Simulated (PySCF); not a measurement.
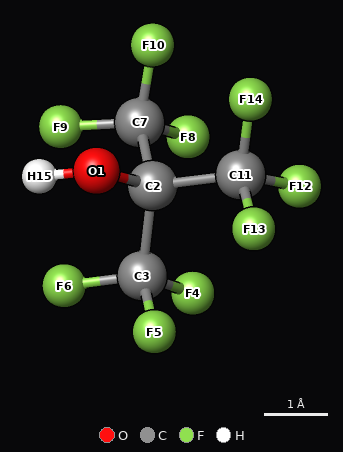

C4HF9O, before the relaxation. The picture is a ball-and-stick view, seen at a tilt.

The start comes from GFN2-xTB.

Level of theory: PySCF, PBE0-D3(BJ)/def2-SVP geometry optimisation, gas phase.

```xyz
15

O    -0.0332   -0.0459   -1.6695
C     0.0351   -0.0042   -0.2888
C    -0.7780    1.2067    0.2604
F    -0.7803    1.2826    1.5841
F    -0.3163    2.3556   -0.2167
F    -2.0485    1.1004   -0.1476
C    -0.5265   -1.3222    0.3259
F    -0.5663   -1.3096    1.6513
F    -1.7741   -1.5153   -0.1189
F     0.1855   -2.3754   -0.0542
C     1.5380    0.1570    0.0752
F     1.7136    0.1810    1.3958
F     2.0316    1.2846   -0.4170
F     2.2595   -0.8427   -0.4105
H    -0.9443   -0.1447   -1.9913
```

Where does the relaxation end?

Answer. The energy falls by 6.46 kJ/mol in 18 geometry steps. The largest force component goes from 0.55 to 0.021 eV/Å. F8 moves most after the best rigid fit: 0.41 Å. By element the largest moves are F 0.41 Å, H 0.11 Å, C 0.05 Å, O 0.02 Å. Among the contacts that change: C11–F13 1.326 → 1.320 Å, O1–H15 0.971 → 0.966 Å. Among the angles between lasting bonds that change: C2–O1–H15 112.3° → 108.7°. The run took roughly 12 core-minutes on a shared host.

History of the run:

```json
{"step": "0", "E − E(0), kJ/mol": "0.00", "largest force component, eV/Å": "0.5531"}
{"step": "1", "E − E(0), kJ/mol": "2.54", "largest force component, eV/Å": "0.6516"}
{"step": "2", "E − E(0), kJ/mol": "-1.41", "largest force component, eV/Å": "0.2005"}
{"step": "3", "E − E(0), kJ/mol": "-2.56", "largest force component, eV/Å": "0.1153"}
{"step": "4", "E − E(0), kJ/mol": "-3.21", "largest force component, eV/Å": "0.1070"}
{"step": "5", "E − E(0), kJ/mol": "-3.65", "largest force component, eV/Å": "0.0769"}
{"step": "6", "E − E(0), kJ/mol": "-3.72", "largest force component, eV/Å": "0.0428"}
{"step": "7", "E − E(0), kJ/mol": "-3.76", "largest force component, eV/Å": "0.0256"}
{"step": "8", "E − E(0), kJ/mol": "-3.80", "largest force component, eV/Å": "0.0546"}
{"step": "9", "E − E(0), kJ/mol": "-3.96", "largest force component, eV/Å": "0.1032"}
{"step": "10", "E − E(0), kJ/mol": "-2.25", "largest force component, eV/Å": "0.4550"}
{"step": "11", "E − E(0), kJ/mol": "-4.23", "largest force component, eV/Å": "0.2683"}
{"step": "12", "E − E(0), kJ/mol": "-4.58", "largest force component, eV/Å": "0.1871"}
{"step": "13", "E − E(0), kJ/mol": "-5.19", "largest force component, eV/Å": "0.1426"}
{"step": "14", "E − E(0), kJ/mol": "-5.74", "largest force component, eV/Å": "0.1841"}
{"step": "15", "E − E(0), kJ/mol": "-6.13", "largest force component, eV/Å": "0.1156"}
{"step": "16", "E − E(0), kJ/mol": "-6.32", "largest force component, eV/Å": "0.0462"}
{"step": "17", "E − E(0), kJ/mol": "-6.45", "largest force component, eV/Å": "0.0329"}
{"step": "18", "E − E(0), kJ/mol": "-6.46", "largest force component, eV/Å": "0.0206"}
```

The structure at the end:

```xyz
15

O    -0.0256   -0.0590   -1.6515
C     0.0391   -0.0127   -0.2744
C    -0.8096    1.1833    0.2473
F    -1.0786    1.0867    1.5391
F    -0.1974    2.3356    0.0245
F    -1.9660    1.2050   -0.4245
C    -0.4895   -1.3496    0.3207
F    -0.2001   -1.4771    1.6063
F    -1.8174   -1.3964    0.1791
F     0.0186   -2.3774   -0.3366
C     1.5346    0.1904    0.0844
F     1.6565    0.5502    1.3583
F     2.0684    1.1290   -0.6751
F     2.2169   -0.9314   -0.1008
H    -0.9541   -0.0689   -1.9186
```

The end point in the same view:

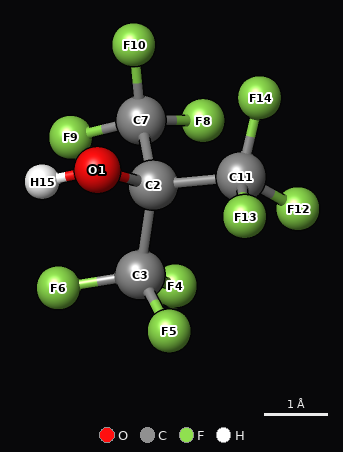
